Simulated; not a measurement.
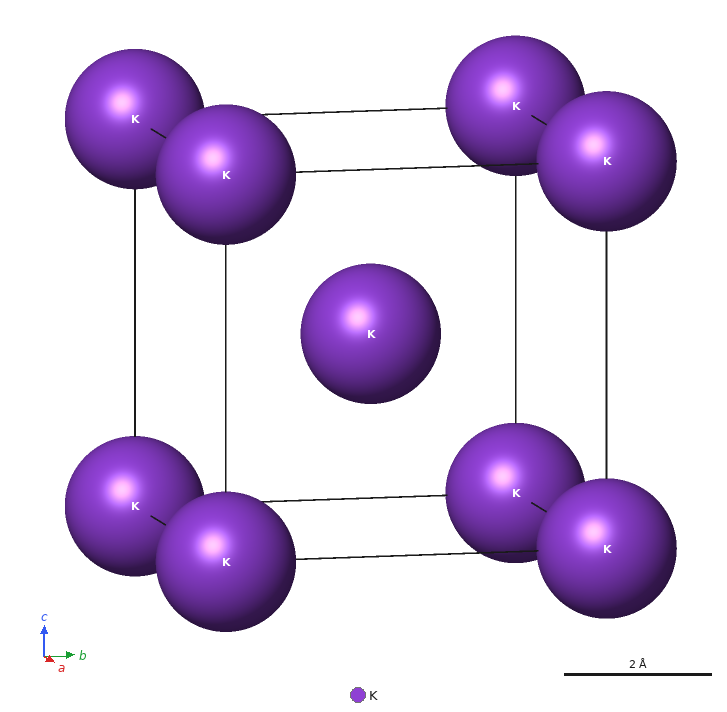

View slightly off an axis, drawn as a spheres-only model. The frame is the conventional unit cell; atoms at its boundary are shown with their periodic copies. Cell: a = 5.345 Å, b = 5.345 Å, c = 5.345 Å, α = 90.00°, β = 90.00°, γ = 90.00°.

Notes on the structure:

The element is potassium. Space group: Im-3m (No. 229). Lattice: body-centred cubic. Its structure type: body-centred cubic (W type). The cell holds two atoms.

The structure was taken from the standard structure of this element. The cell was then strained or its atoms displaced on purpose. A calculation with the program used it as input.

The HSE06 single point behind this took 12 s of wall time on 4 threads (processor not recorded). The program was a development build.
